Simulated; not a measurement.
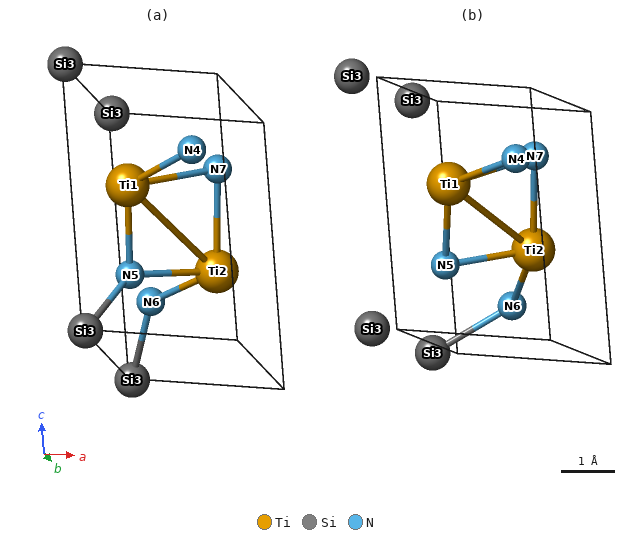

The structure of a crystal of Ti$_{2}$SiN$_{4}$ (built on the K2PdF4-12 type type) before (left) and after (right) a relaxation, at one scale.

A ball-and-stick model of the cell of the calculation, reduced to other axes, seen from a free direction. Lengths and directions refer to the drawn axes.

Case: shaken.

Theory: DFT, PBEsol, plane waves, PAW. (plane-wave cutoff 420 eV; k-point mesh 4 × 4 × 6; occupations fermi dirac; smearing width 0.05 eV; no spin polarisation; cell and atoms relaxed; force threshold 0.01 eV/Å; at most 120 steps)

Describe what moved and what it gained.

Answer. N6 moves most relative to the cell: 0.85 Å along [3 1 −1]. By element the largest moves are N 0.85 Å, Si 0.59 Å, Ti 0.22 Å. The drawn cell changes as follows: a 3.015 → 2.959 Å (−1.9 %), b 5.067 → 5.241 Å (+3.4 %), c 5.295 → 4.942 Å (−6.7 %), α 118.2° → 109.7°, β 94.3° → 95.8°, γ 91.0° → 86.9°; the volume changes by +1.1 %. Near-neighbour distances that change, for instance: Si3–N6 3.114 → 1.790 Å, Ti2–N6 2.066 → 3.082 Å, Si3–N5 1.895 → 2.879 Å, Ti1–Ti2 3.178 → 3.573 Å. New near contacts form, among them: Si3–N6 (3.11 → 1.79 Å). Near contacts open, among them: Si3–N5 (1.90 → 2.88 Å), Ti2–N6 (2.07 → 3.08 Å). Bond angles that change, for instance: N4–Si3–N6 172.5° → 113.8°, Ti1–N4–Si3 149.1° → 125.0°, Ti1–N4–Si3 108.2° → 131.8°. The space group stays P1 (No. 1). Over 33 accepted moves (39 points after the start) the energy falls by 223 meV per atom. The largest force component goes from 2.5 to 0.0028 eV/Å. The pressure goes from −1.66 to 0.01 GPa. The line search rejected the trial steps at points 13, 15, 37 of the run, counted from 0. The SCF was repeated 3 times at an unchanged geometry on a basis and grid sized afresh for the cell, which shifted the energy by 6.7 meV per atom at most. Cost: 4.8 min on 4 threads of AMD EPYC (Zen 3) (shared host), peak memory 0.45 GiB.
